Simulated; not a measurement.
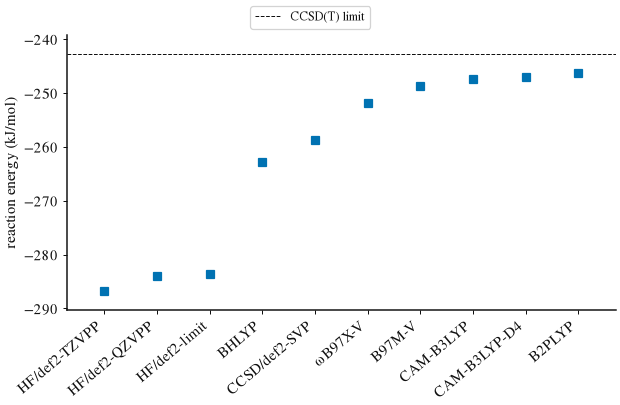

Electronic reaction energy of NaNH₂ ([NH2][Na]) + HBr (Br) → NaBr ([Na][Br]) + NH₃ (N) (SMILES in brackets) at several levels (functionals in def2-TZVPP unless a basis is named), isolated molecules at PBE0-D4 triple-zeta geometries, minima by their frequencies, no zero-point or thermal terms. The line is frozen-core CCSD(T) at the basis limit (MP2 extrapolated from triple and quadruple zeta, plus CCSD(T) less MP2 in a smaller set). B2PLYP holds a correlation term that converges slowly with the basis, so part of the distance to the limit is basis error. No dispersion term is added to BHLYP, CAM-B3LYP and B2PLYP. The distance of CCSD/def2-SVP to the limit includes basis error.

> What range do the values span, the line included?

From −286.8 kJ/mol (HF/def2-TZVPP) to −242.7 kJ/mol (CCSD(T) limit).

> Give the values.

| level | kJ/mol | less CCSD(T) limit |
| --- | --- | --- |
| HF/def2-TZVPP | −286.8 | −44.1 |
| HF/def2-QZVPP | −284.0 | −41.3 |
| HF/def2-limit | −283.6 | −40.9 |
| BHLYP | −262.7 | −20.0 |
| CCSD/def2-SVP | −258.8 | −16.1 |
| ωB97X-V | −251.8 | −9.1 |
| B97M-V | −248.7 | −6.0 |
| CAM-B3LYP | −247.4 | −4.7 |
| CAM-B3LYP-D4 | −247.0 | −4.3 |
| B2PLYP | −246.4 | −3.7 |
| CCSD(T) limit | −242.7 | 0.0 |

Caveats: no scalar relativity up to krypton; outer-core shells are correlated without core-valence functions, which makes the correlated values less sure.
